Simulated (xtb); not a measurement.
# C3H7GaO (SMILES [CH3][Ga]1[CH2]C[O]1): levels of theory compared

Aim: a comparison of 3 runs (GFN2-xTB, GFN0-xTB, GFN1-xTB) of C3H7GaO. 

The results are computed with xtb 6.7.1.

7 further runs of the same task are left out: 7 set aside as unsound or not needed.

**1. The molecule**

C3H7GaO has 12 atoms, charge 0, and is taken as a singlet. SMILES: `[CH3][Ga]1[CH2]C[O]1`. The C4–H12 distance was set to 1.423 Å, away from the relaxed value.

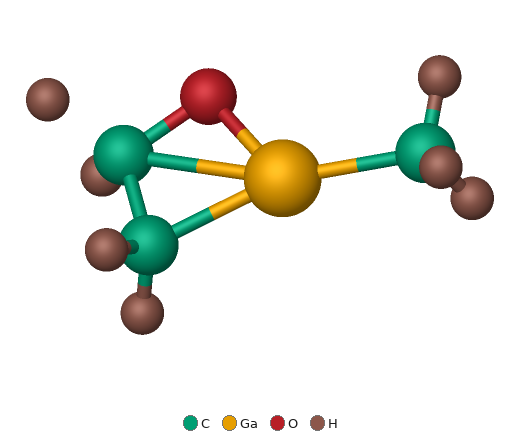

The structure, seen from a chosen angle (carbon teal, gallium amber, oxygen red, hydrogen brown).

**2. Energy and forces at GFN2-xTB (run 1)**

input.inp reads:

```
$chrg 0
$spin 0
$end
```

struc.xyz reads:

```xyz
12
start
C     -2.00783     0.90090     1.67173
Ga    -0.62354     0.37422     0.24996
C      0.78163     0.53054    -1.26647
C      0.78179    -1.00673    -1.13352
O     -0.14044    -1.34626    -0.10150
H     -2.95302     1.17024     1.19861
H     -2.16000     0.02505     2.30571
H     -1.66233     1.73848     2.27759
H      0.44620     0.88295    -2.24314
H      1.74296     0.98641    -1.02324
H      0.46536    -1.49232    -2.06202
H      2.06696    -1.50321    -0.77748
```

Launch:

```console
xtb struc.xyz --input input.inp --grad --gfn 2 > out.txt 2> xtb.err
```

The log of the run:

```text
* xtb version 6.7.1
[...]
          :  # basis functions                  33          :
[...]
          :  # electrons                        28          :
[...]
          :  Hamiltonian                  GFN2-xTB          :
[...]
          :  net charge                          0          :
          :  unpaired electrons                  0          :
[...]
   *** convergence criteria satisfied after 12 iterations ***
[...]
         ::                     SUMMARY                     ::
         :::::::::::::::::::::::::::::::::::::::::::::::::::::
         :: total energy             -15.195377140141 Eh    ::
         :: gradient norm              0.086024984831 Eh/a0 ::
         :: HOMO-LUMO gap              3.517252983205 eV    ::
         ::.................................................::
         :: SCC energy               -15.325285173008 Eh    ::
         :: -> isotropic ES            0.044031458730 Eh    ::
         :: -> anisotropic ES          0.001182232455 Eh    ::
         :: -> anisotropic XC          0.005390288211 Eh    ::
         :: -> dispersion             -0.006032094818 Eh    ::
         :: repulsion energy           0.129908032867 Eh    ::
         :: add. restraining           0.000000000000 Eh    ::
         :: total charge               0.000000000000 e     ::
         :::::::::::::::::::::::::::::::::::::::::::::::::::::
[...]
        14        2.0000           -0.3864054             -10.5146 (HOMO)
        15                         -0.2571487              -6.9974 (LUMO)
[...]
     #   Z          covCN         q      C6AA      α(0)
     1   6 C        3.622    -0.155    24.015     7.064
     2  31 Ga       3.008     0.173   214.332    32.831
     3   6 C        3.666    -0.117    23.016     6.880
     4   6 C        3.784     0.116    18.710     6.161
     5   8 O        1.602    -0.402    20.918     6.173
     6   1 H        0.924     0.077     2.005     2.215
     7   1 H        0.924     0.093     1.847     2.125
     8   1 H        0.925     0.074     2.038     2.233
     9   1 H        0.924     0.060     2.195     2.317
    10   1 H        0.924     0.065     2.147     2.291
    11   1 H        0.924     0.046     2.366     2.405
    12   1 H        0.475    -0.032     6.026     4.244
[...]
     #   Z sym  total        # sym  WBO       # sym  WBO       # sym  WBO
 ---------------------------------------------------------------------------
     1   6 C    3.976 --     8 H    0.938     6 H    0.934     7 H    0.924
                             2 Ga   0.874     3 C    0.220
     2  31 Ga   3.066 --     5 O    1.020     1 C    0.874     3 C    0.800
     3   6 C    3.977 --     4 C    0.984    10 H    0.938     9 H    0.937
                             2 Ga   0.800     1 C    0.220
     4   6 C    3.955 --     5 O    0.996     3 C    0.984    11 H    0.966
                            12 H    0.917
     5   8 O    2.232 --     2 Ga   1.020     4 C    0.996
     6   1 H    0.994 --     1 C    0.934
     7   1 H    0.991 --     1 C    0.924
     8   1 H    0.994 --     1 C    0.938
     9   1 H    0.996 --     3 C    0.937
    10   1 H    0.996 --     3 C    0.938
[...]
molecular dipole:
                 x           y           z       tot (Debye)
 q only:       -0.377       1.144       0.088
   full:       -0.333       1.265       0.021       3.325
molecular quadrupole (traceless):
[...]
          | TOTAL ENERGY              -15.195377140141 Eh   |
          | GRADIENT NORM               0.086024984831 Eh/α |
          | HOMO-LUMO GAP               3.517252983205 eV   |
           -------------------------------------------------
[...]
```

Standard error:

```text
normal termination of xtb
```

Run time: 0.029 s. Hardware: 1 thread of Intel Xeon 6975P-C (Granite Rapids), shared host.

**3. Energy and gradient at GFN0-xTB (run 2)**

detailed.inp reads:

```
$chrg 0
$spin 0
$end
```

coord reads:

```
$coord angs
    -2.0078330     0.9009000     1.6717280  C
    -0.6235430     0.3742200     0.2499580  Ga
     0.7816270     0.5305400    -1.2664720  C
     0.7817870    -1.0067300    -1.1335220  C
    -0.1404430    -1.3462600    -0.1015020  O
    -2.9530230     1.1702400     1.1986080  H
    -2.1600030     0.0250500     2.3057080  H
    -1.6623330     1.7384800     2.2775880  H
     0.4461970     0.8829500    -2.2431420  H
     1.7429570     0.9864100    -1.0232420  H
     0.4653570    -1.4923200    -2.0620220  H
     2.0669600    -1.5032100    -0.7774800  H
$end
```

Launch:

```console
xtb coord --gfn 0 -I detailed.inp --grad --json -P 1 > run.log
```

The log of the run, shortened:

```text
* xtb version 6.7.1
[...]
          :  # basis functions                  40          :
[...]
          :  # electrons                        28          :
[...]
 Zeroth order Hamiltonian       ...        0 min,  0.000 sec ( 11.113%)
[...]
         ::                     SUMMARY                     ::
         :::::::::::::::::::::::::::::::::::::::::::::::::::::
         :: total energy             -14.604459829851 Eh    ::
         :: gradient norm              0.092800545579 Eh/a0 ::
         :: HOMO-LUMO gap              3.379494153636 eV    ::
         ::.................................................::
         :: H0 energy                -14.662824282898 Eh    ::
         :: repulsion energy           0.137903577286 Eh    ::
         :: electrostat energy        -0.064027018499 Eh    ::
         :: -> Gsolv                   0.000000000000 Eh    ::
         ::    -> Gsasa                0.000000000000 Eh    ::
         ::    -> Gshift               0.000000000000 Eh    ::
         :: dispersion energy         -0.002781846218 Eh    ::
         :: short-range corr.         -0.012730259521 Eh    ::
         :: add. restraining           0.000000000000 Eh    ::
         :: total charge              -0.000000000000 e     ::
         :::::::::::::::::::::::::::::::::::::::::::::::::::::
[...]
        14        2.0000           -0.4069287             -11.0731 (HOMO)
        15                         -0.2827345              -7.6936 (LUMO)
[...]
          | TOTAL ENERGY              -14.604459829851 Eh   |
          | GRADIENT NORM               0.092800545579 Eh/α |
          | HOMO-LUMO GAP               3.379494153636 eV   |
           -------------------------------------------------
[...]
```

Standard error:

```text
normal termination of xtb
```

Wall time 0.029 s (1 thread of Intel Xeon 6975P-C (Granite Rapids), shared host).

**4. Energy and forces at GFN1-xTB (run 3)**

mol.xyz reads:

```xyz
12

C     -2.00783300     0.90090000     1.67172800
Ga    -0.62354300     0.37422000     0.24995800
C      0.78162700     0.53054000    -1.26647200
C      0.78178700    -1.00673000    -1.13352200
O     -0.14044300    -1.34626000    -0.10150200
H     -2.95302300     1.17024000     1.19860800
H     -2.16000300     0.02505000     2.30570800
H     -1.66233300     1.73848000     2.27758800
H      0.44619700     0.88295000    -2.24314200
H      1.74295700     0.98641000    -1.02324200
H      0.46535700    -1.49232000    -2.06202200
H      2.06696000    -1.50321000    -0.77748000
```

Launch:

```console
xtb mol.xyz --gfn 1 --json --chrg 0 --grad > out.txt
```

The log of the run:

```text
* xtb version 6.7.1
[...]
          :  # basis functions                  40          :
[...]
          :  # electrons                        28          :
[...]
          :  Hamiltonian                  GFN1-xTB          :
[...]
          :  net charge                          0          :
          :  unpaired electrons                  0          :
[...]
   *** convergence criteria satisfied after 10 iterations ***
[...]
         ::                     SUMMARY                     ::
         :::::::::::::::::::::::::::::::::::::::::::::::::::::
         :: total energy             -16.070556522830 Eh    ::
         :: gradient norm              0.106323406970 Eh/a0 ::
         :: HOMO-LUMO gap              4.744783630860 eV    ::
         ::.................................................::
         :: SCC energy               -16.200351571669 Eh    ::
         :: -> electrostatic           0.057559313571 Eh    ::
         :: repulsion energy           0.133077636549 Eh    ::
         :: dispersion energy         -0.003282587710 Eh    ::
         :: halogen bond corr.         0.000000000000 Eh    ::
         :: add. restraining           0.000000000000 Eh    ::
         :: total charge               0.000000000000 e     ::
         :::::::::::::::::::::::::::::::::::::::::::::::::::::
[...]
        14        2.0000           -0.4016769             -10.9302 (HOMO)
        15                         -0.2273093              -6.1854 (LUMO)
[...]
     #   Z sym  total        # sym  WBO       # sym  WBO       # sym  WBO
 ---------------------------------------------------------------------------
     1   6 C    3.964 --     8 H    0.955     6 H    0.950     7 H    0.948
                             2 Ga   0.855     3 C    0.184
     2  31 Ga   2.903 --     5 O    0.950     1 C    0.855     3 C    0.793
     3   6 C    3.958 --     4 C    0.994    10 H    0.954     9 H    0.953
                             2 Ga   0.793     1 C    0.184
     4   6 C    3.931 --     3 C    0.994    11 H    0.976     5 O    0.973
                            12 H    0.909
     5   8 O    2.117 --     4 C    0.973     2 Ga   0.950
     6   1 H    1.001 --     1 C    0.950
     7   1 H    0.998 --     1 C    0.948
     8   1 H    1.002 --     1 C    0.955
     9   1 H    1.005 --     3 C    0.953
    10   1 H    1.008 --     3 C    0.954
[...]
          | TOTAL ENERGY              -16.070556522830 Eh   |
          | GRADIENT NORM               0.106323406970 Eh/α |
          | HOMO-LUMO GAP               4.744783630860 eV   |
           -------------------------------------------------
[...]
```

Standard error:

```text
normal termination of xtb
```

Wall time 0.029 s (1 thread of Intel Xeon 6975P-C (Granite Rapids), shared host).

**5. Overview of the runs**

```
run     level  energy (Eh)  dipole moment (D)  HOMO energy (eV)  LUMO energy (eV)  wall time
  1  GFN2-xTB   -15.195377               3.33            -10.51             -7.00    0.029 s
  2  GFN0-xTB   -14.604460               5.53            -11.07             -7.69    0.029 s
  3  GFN1-xTB   -16.070557               3.66            -10.93             -6.19    0.029 s
```

**6. Results**

```
                       quantity         value
            run 3: total energy  -16.07056 Eh
           run 3: dipole moment        3.66 D
             run 3: HOMO energy     -10.93 eV
             run 3: LUMO energy      -6.19 eV
           run 3: HOMO–LUMO gap       4.74 eV
       run 3: dispersion energy  -8.62 kJ/mol
run 3: largest force on an atom    4.065 eV/Å
```

What this shows: The dipole moment (its size) runs from 3.33 D (GFN2-xTB) to 5.53 D (GFN0-xTB). The HOMO–LUMO gap runs from 3.38 eV (GFN0-xTB) to 4.74 eV (GFN1-xTB). Force-field and semi-empirical energies have zeros of their own, so their totals don't compare. All runs together took 0.087 s, the longest 0.029 s.
